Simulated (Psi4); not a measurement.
## Run report: GeH$_{2}$, single-point calculation

- system: GeH$_{2}$
- method: B2PLYP/aug-cc-pVTZ, RKS (Psi4 1.11)

The geometry comes from this level: GFN2-xTB.

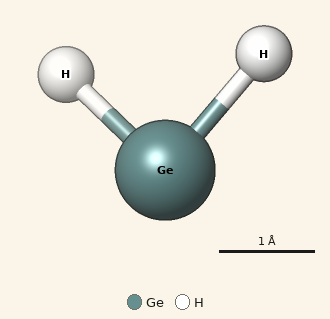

The input geometry (ball-and-stick view, seen at a tilt). Sticks mark near contacts. Bond lengths as drawn: Ge–H 1.61 Å.

Input (job.py):
```python
import psi4

psi4.set_memory('1600 MB')
psi4.set_num_threads(1)
psi4.core.set_output_file('geh2.out', False)

m = psi4.geometry("""
0 1
Ge     0.00867384    -0.01710202    -1.47591390
H      2.07650665    -0.03367492     0.75294248
H     -2.08518050     0.05077694     0.72297142
units bohr
symmetry c1
""")

psi4.set_options({
    'puream': True,
    'scf_type': 'df',
    'dft_radial_points': 99,
    'dft_spherical_points': 590,
    'num_frozen_docc': 9,
})

e_tot = psi4.energy('b2plyp/aug-cc-pVTZ')
print(f'b2plyp/aug-cc-pVTZ energy: {e_tot:.10f} Eh')
```

Run on 1 thread of Intel Xeon (Sapphire Rapids), 16 GiB of memory available, shared host.

Command:
```bash
python job.py
```

Log:
```
=> Loading Basis Set <=

    Name: AUG-CC-PVTZ
    Role: ORBITAL
    Keyword: BASIS

         ---------------------------------------------------------
                                   SCF
                              RKS Reference
                        1 Threads,   1525 MiB Core
         ---------------------------------------------------------

  ==> Geometry <==

    Molecular point group: c1
    Full point group: Cs

    Geometry (in Bohr), charge = 0, multiplicity = 1:

       Center              X                  Y                   Z               Mass
    ------------   -----------------  -----------------  -----------------  -----------------
         GE          -0.000359154380    -0.058768351753     0.000000000000    73.921177761000
         H           -2.068100472782     2.170234518135    -0.000000000000     1.007825032230
         H            2.094443452878     2.140261488310     0.000000000000     1.007825032230

  Running in c1 symmetry.

  Rotational constants: A =      6.89453  B =      6.25864  C =      3.28061 [cm^-1]
  Rotational constants: A = 206692.72907  B = 187629.20082  C =  98350.07549 [MHz]
  Nuclear repulsion =   21.301569508545288

  Charge       = 0
  Multiplicity = 1
  Electrons    = 34
  Nalpha       = 17
  Nbeta        = 17

  ==> Algorithm <==

  SCF Algorithm Type is DF.
  DIIS enabled.
  MOM disabled.
  Fractional occupation disabled.
  Guess Type is SAD.
  Energy threshold   = 1.00e-06
  Density threshold  = 1.00e-06
  Integral threshold = 1.00e-12

  ==> Primary Basis <==

  Basis Set: AUG-CC-PVTZ
    Blend: AUG-CC-PVTZ
    Number of shells: 37
    Number of basis functions: 105
    Number of Cartesian functions: 119
    Spherical Harmonics?: true
    Max angular momentum: 3

  ==> DFT Potential <==

   => LibXC <=

    Version 7.1.2

   => Composite Functional: B2PLYP <=

    B2PLYP Double Hybrid Exchange-Correlation Functional

    Deriv               =              1
    GGA                 =           TRUE
    Meta                =          FALSE

    Exchange Hybrid     =           TRUE
    MP2 Hybrid          =           TRUE

   => Exchange Functionals <=

    0.4700     XC_GGA_X_B88

   => Exact (HF) Exchange <=

    0.5300               HF

   => Correlation Functionals <=

    0.7300     XC_GGA_C_LYP

   => MP2 Correlation <=

    0.2700       MP2

   => LibXC Density Thresholds  <==

    XC_GGA_C_LYP:  1.00E-14
    XC_GGA_X_B88:  1.00E-15

   => Molecular Quadrature <=

    Radial Scheme          =       TREUTLER
    Pruning Scheme         =           NONE
    Nuclear Scheme         =       TREUTLER

    Blocking Scheme        =         OCTREE
    BS radius alpha        =              1
    Pruning alpha          =              1
    Radial Points          =             99
    Spherical Points       =            590
    Total Points           =         170970
    Total Blocks           =           1320
    Max Points             =            256
    Max Functions          =            105
    Weights Tolerance      =       1.00E-15

   => Loading Basis Set <=

    Name: (AUG-CC-PVTZ AUX)
    Role: JKFIT
    Keyword: DF_BASIS_SCF

  ==> Integral Setup <==

  DFHelper Memory: AOs need 0.031 GiB; user supplied 0.615 GiB.
  SCF_SUBTYPE=INCORE selected. In-core MEM_DF algorithm will be used.
  Using in-core AOs.

  ==> MemDFJK: Density-Fitted J/K Matrices <==

    J tasked:                   Yes
    K tasked:                   Yes
    wK tasked:                   No
    Memory [MiB]:               629
    Algorithm:                 Core
    Schwarz Cutoff:           1E-12
    Mask sparsity (%):       0.0000
    Fitting Condition:        1E-10

   => Auxiliary Basis Set <=

  Basis Set: (AUG-CC-PVTZ AUX)
    Blend: AUG-CC-PVTZ-JKFIT
    Number of shells: 86
    Number of basis functions: 340
    Number of Cartesian functions: 439
    Spherical Harmonics?: true
    Max angular momentum: 4

  Cached 100.0% of DFT collocation blocks in 0.503 [GiB].

  Minimum eigenvalue in the overlap matrix is 6.3768804207E-04.
  Reciprocal condition number of the overlap matrix is 9.8577388269E-05.
    Using symmetric orthogonalization.

  ==> Pre-Iterations <==

  SCF Guess: Superposition of Atomic Densities via on-the-fly atomic UHF (no occupation information).

   -------------------------
    Irrep   Nso     Nmo
   -------------------------
     A        105     105
   -------------------------
    Total     105     105
   -------------------------

  ==> Iterations <==

                           Total Energy        Delta E     RMS |[F,P]|

   @DF-RKS iter SAD: -2073.84980419222029   -2.07385e+03   0.00000e+00
   @DF-RKS iter   1: -2076.66156369014425   -2.81176e+00   1.95770e-02 DIIS/ADIIS
   @DF-RKS iter   2: -2076.69285703193646   -3.12933e-02   2.33381e-02 DIIS/ADIIS
   @DF-RKS iter   3: -2077.72989445379608   -1.03704e+00   4.08561e-04 DIIS/ADIIS
   @DF-RKS iter   4: -2077.73109711288726   -1.20266e-03   1.72558e-04 DIIS/ADIIS
   @DF-RKS iter   5: -2077.73128725048855   -1.90138e-04   2.27527e-05 DIIS
   @DF-RKS iter   6: -2077.73129099509060   -3.74460e-06   2.93171e-06 DIIS
   @DF-RKS iter   7: -2077.73129114929543   -1.54205e-07   6.02160e-07 DIIS
  Energy and wave function converged.

  ==> Post-Iterations <==

   Electrons on quadrature grid:
      Ntotal   =   34.0000001047 ; deviation = 1.047e-07

    Orbital Energies [Eh]
    ---------------------

    Doubly Occupied:

       1A   -401.473201     2A    -50.773941     3A    -45.115110
       4A    -45.112177     5A    -45.111462     6A     -6.625326
       7A     -4.720239     8A     -4.710070     9A     -4.707234
      10A     -1.397727    11A     -1.394417    12A     -1.391683
      13A     -1.384481    14A     -1.381668    15A     -0.583690
      16A     -0.357823    17A     -0.291372

    Virtual:

      18A     -0.071938    19A      0.011328    20A      0.031447
      21A      0.038931    22A      0.048543    23A      0.049839
      24A      0.085011    25A      0.094219    26A      0.104250
      27A      0.105746    28A      0.108076    29A      0.108762
      30A      0.195532    31A      0.207122    32A      0.215941
      33A      0.219661    34A      0.263008    35A      0.269395
      36A      0.277839    37A      0.308491    38A      0.316755
      39A      0.351237    40A      0.379144    41A      0.406735
      42A      0.413259    43A      0.417049    44A      0.431456
      45A      0.447520    46A      0.507033    47A      0.510192
      48A      0.537732    49A      0.556305    50A      0.564968
      51A      0.571992    52A      0.583158    53A      0.587969
      54A      0.706081    55A      0.785777    56A      0.885767
      57A      0.889384    58A      0.916483    59A      0.925008
      60A      0.991477    61A      0.997126    62A      1.037804
      63A      1.039472    64A      1.077886    65A      1.079644
      66A      1.181846    67A      1.183528    68A      1.237257
      69A      1.253935    70A      1.317183    71A      1.322336
      72A      1.329864    73A      1.346611    74A      1.351986
      75A      1.374029    76A      1.403527    77A      1.447752
      78A      1.505497    79A      1.603568    80A      1.623940
      81A      1.674516    82A      1.768441    83A      1.793173
      84A      2.053549    85A      2.092521    86A      2.196588
      87A      2.729870    88A      3.109249    89A      3.591395
      90A      3.775858    91A      3.793632    92A      3.821075
      93A      3.832755    94A      3.890586    95A      3.951803
      96A      3.976404    97A      4.097763    98A      4.166016
      99A      4.168061   100A      4.183811   101A      4.215484
     102A      4.262414   103A      4.346736   104A      4.817385
     105A      5.233135

    Final Occupation by Irrep:
              A
    DOCC [    17 ]
    NA   [    17 ]
    NB   [    17 ]

  @DF-RKS Final Energy: -2077.73129114929543

   => Energetics <=

    Nuclear Repulsion Energy =             21.3015695085452883
    One-Electron Energy =               -2938.2610546010851067
    Two-Electron Energy =                 877.1497008845844903
    DFT Exchange-Correlation Energy =     -37.9215069413396577
    Empirical Dispersion Energy =           0.0000000000000000
    VV10 Nonlocal Energy =                  0.0000000000000000
    Total Energy =                      -2077.7312911492954299

Computation Completed

Properties will be evaluated at   0.000000,   0.000000,   0.000000 [a0]

Properties computed using the SCF density matrix

 Multipole Moments:

 ------------------------------------------------------------------------------------
     Multipole            Electronic (a.u.)      Nuclear  (a.u.)        Total (a.u.)
 ------------------------------------------------------------------------------------

 L = 1.  Multiply by 2.5417464519 to convert [e a0] to [Debye]
 Dipole X            :         -0.0142168            0.0148500            0.0006332
 Dipole Y            :         -2.5608677            2.4299088           -0.1309589
 Dipole Z            :          0.0000000           -0.0000000            0.0000000
 Magnitude           :                                                    0.1309604

 ------------------------------------------------------------------------------------

	total time  =          9 seconds =       0.15 minutes

   => Loading Basis Set <=

    Name: (AUG-CC-PVTZ AUX)
    Role: RIFIT
    Keyword: DF_BASIS_MP2

	 --------------------------------------------------------
	                          DF-MP2
	      2nd-Order Density-Fitted Moller-Plesset Theory
	              RMP2 Wavefunction,   1 Threads

	 --------------------------------------------------------

   => Auxiliary Basis Set <=

  Basis Set: (AUG-CC-PVTZ AUX)
    Blend: AUG-CC-PVTZ-RI
    Number of shells: 71
    Number of basis functions: 283
    Number of Cartesian functions: 371
    Spherical Harmonics?: true
    Max angular momentum: 5

	 --------------------------------------------------------
	                 NBF =   105, NAUX =   283
	 --------------------------------------------------------
	   CLASS    FOCC     OCC    AOCC    AVIR     VIR    FVIR
	   PAIRS       9      17       8      88      88       0
	 --------------------------------------------------------

	-----------------------------------------------------------
	 ==================> DF-MP2 Energies <====================
	-----------------------------------------------------------
	 Reference Energy          =   -2077.7312911492954299 [Eh]
	 Singles Energy            =      -0.0000000000000000 [Eh]
	 Same-Spin Energy          =      -0.0533657606420369 [Eh]
	 Opposite-Spin Energy      =      -0.1790245687995168 [Eh]
	 Correlation Energy        =      -0.2323903294415538 [Eh]
	 Total Energy              =   -2077.9636814787368166 [Eh]
	-----------------------------------------------------------
	 ================> DF-SCS-MP2 Energies <==================
	-----------------------------------------------------------
	 SCS Same-Spin Scale       =       0.3333333333333333 [-]
	 SCS Opposite-Spin Scale   =       1.2000000000000000 [-]
	 SCS Same-Spin Energy      =      -0.0177885868806790 [Eh]
	 SCS Opposite-Spin Energy  =      -0.2148294825594202 [Eh]
	 SCS Correlation Energy    =      -0.2326180694400992 [Eh]
	 SCS Total Energy          =   -2077.9639092187353526 [Eh]
	-----------------------------------------------------------

    B2PLYP Energy Summary
    ---------------------
    DFT Reference Energy                  = -2077.7312911492954299
    Scaled MP2 Correlation                =    -0.0627453889492195
    @Final double-hybrid DFT total energy = -2077.7940365382446544

	total time  =          0 seconds =       0.00 minutes
```

Standard output:
```
b2plyp/aug-cc-pVTZ energy: -2077.7940365382 Eh
```

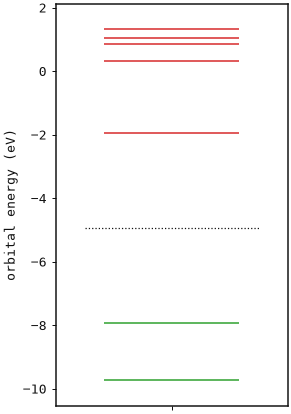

Orbital energies near the frontier; the dotted line parts filled from empty levels, and levels within 0.02 eV of each other stand side by side. Highest filled −7.93 eV, lowest empty −1.96 eV, 5.97 eV apart.

Key numbers:

```tsv
quantity	value
outcome	converged
total energy	−2077.794037 hartree
SCF energy	−2077.731291 hartree
basis functions	105
HOMO	−7.93 eV
LUMO	−1.96 eV
wall time	11 s
peak memory	1.1 GiB
```
